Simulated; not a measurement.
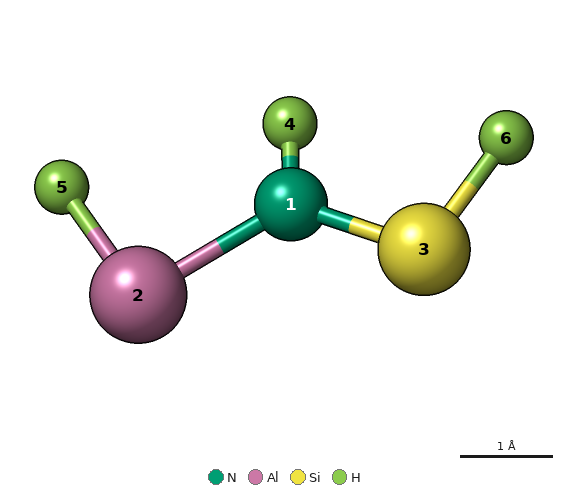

Numbered structure. The species has charge −1 and is a spin singlet. The geometry was computed by an optimisation with PBE0-D4/def2-TZVPD. No frequency run is at hand to confirm it as a minimum.

**Describe the coordination of atom 2.**

Al2 has 2 neighbours (N1 at 1.93, H5 at 1.71 Å); the arrangement is bent.

**Describe the coordination of atom 3.**

Si3 has 2 neighbours (N1 at 1.69, H6 at 1.57 Å); the arrangement is bent.

**What is the geometry at N1?**

N1 has 3 neighbours (Al2 at 1.93, Si3 at 1.69, H4 at 1.01 Å); the arrangement is trigonal planar.

Time and hardware: the PBE0-D4/def2-TZVPD relaxation behind this (6 atoms in its input) took 18 s of wall time on 2 threads of AMD EPYC 9R45. The host was shared, so the time is rough. The program was a development build.
